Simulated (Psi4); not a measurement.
# BHSClF (SMILES FB(S)Cl) at BLYP/def2-SVPD

Aim: the vertical singlet–triplet gap of BHSClF at BLYP/def2-SVPD, from 2 runs. 

The results are computed with Psi4 1.11.

1 further run of the same task is left out (set aside as unsound or not needed).

## 1. The structure to begin with

BHSClF: 5 atoms, total charge 0, spin state singlet. As SMILES, `FB(S)Cl`. The coordinates come from a PBE0-D4/def2-TZVP relaxation. This is one conformer, not always the lowest.

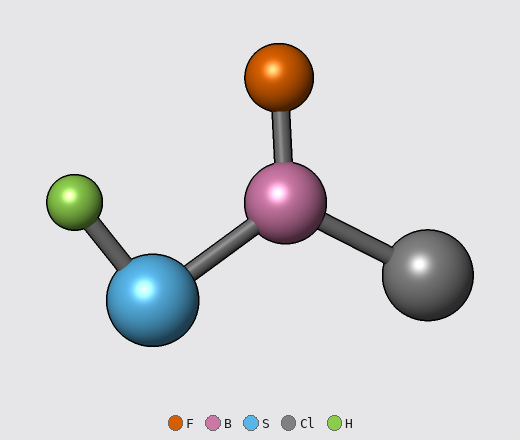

The structure, seen from a chosen angle (fluorine orange, boron pink, sulfur blue, chlorine grey, hydrogen green).

## 2. The energy at BLYP/def2-SVPD

bclfhs.json reads:

```json
{
 "schema_name": "qcschema_input",
 "schema_version": 1,
 "molecule": {
  "schema_name": "qcschema_molecule",
  "schema_version": 2,
  "symbols": ["F", "B", "S", "Cl", "H"],
  "geometry": [-1.00155485, -2.20436552, 1.35096521, -0.80332258, -0.28534864, -0.22601124, 2.0023538, 1.60815693, -0.39873221, -3.35672052, 0.42405454, -2.20153094, 3.25354147, 0.31841885, 1.39688555],
  "molecular_charge": 0,
  "molecular_multiplicity": 1,
  "fix_symmetry": "c1"
 },
 "driver": "energy",
 "model": {
  "method": "blyp",
  "basis": "def2-SVPD"
 },
 "keywords": {
  "reference": "rks",
  "puream": true,
  "e_convergence": 1e-09,
  "d_convergence": 1e-08,
  "scf_type": "pk",
  "dft_radial_points": 99,
  "dft_spherical_points": 590,
  "scf_properties": ["MULLIKEN_CHARGES", "DIPOLE", "LOWDIN_CHARGES"]
 }
}
```

Run with:

```console
$ psi4 --qcschema bclfhs.json -n 1 --memory 1600MB
```

stdout:

```text
[...]
  Running in c1 symmetry.
[...]
  Nuclear repulsion =  184.437112368084115
[...]
  Multiplicity = 1
[...]
  Nalpha       = 24
  Nbeta        = 24
[...]
    Number of basis functions: 105
[...]
   @RKS iter   1:  -983.30456758756941    1.53451e-02   5.11685e-03 DIIS/ADIIS
[...]
   @RKS iter  12:  -983.44401479722069   -3.63798e-12   5.42557e-09 DIIS
[...]
    Orbital Energies [Eh]
    ---------------------
    Doubly Occupied:
       1A   -100.735537     2A    -88.135322     3A    -24.335694
       4A     -9.199121     5A     -7.708553     6A     -7.035332
       7A     -7.029366     8A     -7.027689     9A     -6.668058
      10A     -5.744066    11A     -5.739533    12A     -5.736160
      13A     -1.120502    14A     -0.780062    15A     -0.697577
      16A     -0.510841    17A     -0.448571    18A     -0.435149
      19A     -0.430164    20A     -0.369286    21A     -0.318075
      22A     -0.317542    23A     -0.295660    24A     -0.259514
[...]
  @RKS Final Energy:  -983.44401479722069
   => Energetics <=
    Nuclear Repulsion Energy =            184.4371123680841151
    One-Electron Energy =               -1724.5550846818932769
    Two-Electron Energy =                 625.4585252458833793
    DFT Exchange-Correlation Energy =     -68.7845677292950199
    Empirical Dispersion Energy =           0.0000000000000000
    VV10 Nonlocal Energy =                  0.0000000000000000
    Total Energy =                       -983.4440147972206887
[...]
 Multipole Moments:
 ------------------------------------------------------------------------------------
     Multipole            Electronic (a.u.)      Nuclear  (a.u.)        Total (a.u.)
 ------------------------------------------------------------------------------------
 L = 1.  Multiply by 2.5417464519 to convert [e a0] to [Debye]
 Dipole X            :         -2.9762437            3.3949842            0.4187405
 Dipole Y            :         -1.3984444            1.4345763            0.0361319
 Dipole Z            :         -0.3523998            0.5429553            0.1905555
 Magnitude           :                                                    0.4614764
[...]
  Mulliken Charges: (a.u.)
   Center  Symbol    Alpha    Beta     Spin     Total
       1     F     4.65510  4.65510  0.00000 -0.31021
       2     B     2.16358  2.16358  0.00000  0.67284
       3     S     8.12338  8.12338  0.00000 -0.24676
       4    CL     8.65226  8.65226  0.00000 -0.30452
       5     H     0.40567  0.40567  0.00000  0.18865
   Total alpha = 24.00000, Total beta = 24.00000, Total charge = -0.00000
  Lowdin Charges: (a.u.)
   Center  Symbol    Alpha    Beta     Spin     Total
       1     F     4.58705  4.58705  0.00000 -0.17410
[...]
```

The result, in JSON:

```text
{
 "driver": "energy",
 "model": {
  "method": "blyp",
  "basis": "def2-SVPD"
 },
 "success": true,
 "return_result": -983.4440147972207,
 "properties": {
  "calcinfo_nbasis": 105,
  "calcinfo_nmo": 105,
  "calcinfo_nalpha": 24,
  "calcinfo_nbeta": 24,
  "calcinfo_natom": 5,
  "nuclear_repulsion_energy": 184.43711236808412,
  "return_energy": -983.4440147972207,
  "scf_one_electron_energy": -1724.5550846818933,
  "scf_two_electron_energy": 625.4585252458834,
  "scf_xc_energy": -68.78456772929502,
  "scf_dipole_moment": [0.41874045554988903, 0.03613190779782771, 0.19055548574958525],
  "scf_total_energy": -983.4440147972207,
  "scf_iterations": 12
 }
}
```

Wall time 12 s (1 thread of Intel Xeon 6975P-C (Granite Rapids), shared host); peak memory 0.63 GiB.

## 3. The triplet

job.dat reads:

```
memory 1600 MB

molecule m {
  0 3
  F     -0.530000    -1.166500     0.714900
  B     -0.425100    -0.151000    -0.119600
  S      1.059600     0.851000    -0.211000
  Cl    -1.776300     0.224400    -1.165000
  H      1.721700     0.168500     0.739200
  units angstrom
  symmetry c1
}

set {
  basis                def2-SVPD
  reference            uks
  puream               true
  e_convergence        1e-09
  d_convergence        1e-08
  scf_type             pk
  dft_radial_points    99
  dft_spherical_points 590
  maxiter              200
}

e, wfn = energy("blyp", return_wfn=True)
oeprop(wfn, "WIBERG_LOWDIN_INDICES", "MAYER_INDICES", "QUADRUPOLE")
print_variables()
```

Run with:

```console
$ psi4 -i job.dat -o job.out -n 1
```

job.out:

```text
[...]
  Running in c1 symmetry.
[...]
  Nuclear repulsion =  184.437112351664581
[...]
  Multiplicity = 3
[...]
  Nalpha       = 25
  Nbeta        = 23
[...]
    Number of basis functions: 105
[...]
   @UKS iter   1:  -983.04303086661218    2.76882e-01   5.88219e-03 ADIIS/DIIS
[...]
   @UKS iter  17:  -983.24089789415541   -3.63798e-12   3.59209e-09 DIIS
[...]
   @S^2 Observed:                2.003953093E+00
[...]
    Orbital Energies [Eh]
    ---------------------
    Alpha Occupied:
       1A   -100.736509     2A    -88.209091     3A    -24.281149
       4A     -9.198041     5A     -7.777777     6A     -7.032509
       7A     -7.032028     8A     -7.026217     9A     -6.579547
      10A     -5.814880    11A     -5.810916    12A     -5.804997
      13A     -1.069187    14A     -0.775538    15A     -0.745650
      16A     -0.479304    17A     -0.452193    18A     -0.410592
      19A     -0.393765    20A     -0.382909    21A     -0.331031
      22A     -0.319653    23A     -0.308638    24A     -0.290574
      25A     -0.062510
    Alpha Virtual:
[...]
  @UKS Final Energy:  -983.24089789415541
   => Energetics <=
    Nuclear Repulsion Energy =            184.4371123516645810
    One-Electron Energy =               -1724.2071527193616021
    Two-Electron Energy =                 625.3196566055198673
    DFT Exchange-Correlation Energy =     -68.7905141319782558
    Empirical Dispersion Energy =           0.0000000000000000
    VV10 Nonlocal Energy =                  0.0000000000000000
    Total Energy =                       -983.2408978941554096
[...]
 Multipole Moments:
 ------------------------------------------------------------------------------------
     Multipole            Electronic (a.u.)      Nuclear  (a.u.)        Total (a.u.)
 ------------------------------------------------------------------------------------
 L = 1.  Multiply by 2.5417464519 to convert [e a0] to [Debye]
 Dipole X            :         -2.3159169            3.3949842            1.0790673
 Dipole Y            :         -0.8965569            1.4345763            0.5380194
 Dipole Z            :         -0.4430437            0.5429553            0.0999115
 Magnitude           :                                                    1.2098898
 L = 2.  Multiply by 1.3450342976 to convert [e a0^2] to [Debye ang]
 Quadrupole XX       :       -278.2553568          253.5444698          -24.7108871
 Quadrupole XY       :        -58.3369003           58.1719442           -0.1649561
[...]
```

Run time: 22 s. Hardware: 1 thread of Intel Xeon 6975P-C (Granite Rapids), shared host; peak memory 0.64 GiB.

## 4. Summary of results

Level: BLYP/def2-SVPD.

| quantity | value |
| --- | --- |
| singlet: total energy | -983.44401 Eh |
| singlet: dipole moment | 1.17 D |
| singlet: HOMO energy | -7.06 eV |
| singlet: LUMO energy | -1.61 eV |
| singlet: HOMO–LUMO gap | 5.45 eV |
| triplet: total energy | -983.24090 Eh |
| triplet: dipole moment | 3.08 D |
| triplet: HOMO energy (highest over α and β) | -1.70 eV |
| triplet: ⟨S²⟩ | 2.004 |
| vertical energy of the triplet above the singlet | 5.527 eV |

At this shape the triplet lies 5.53 eV (127 kcal/mol) above the singlet. Mulliken charges (singlet) run from -0.31 on F1 to +0.67 on B2; in a basis this large or diffuse they mean little.
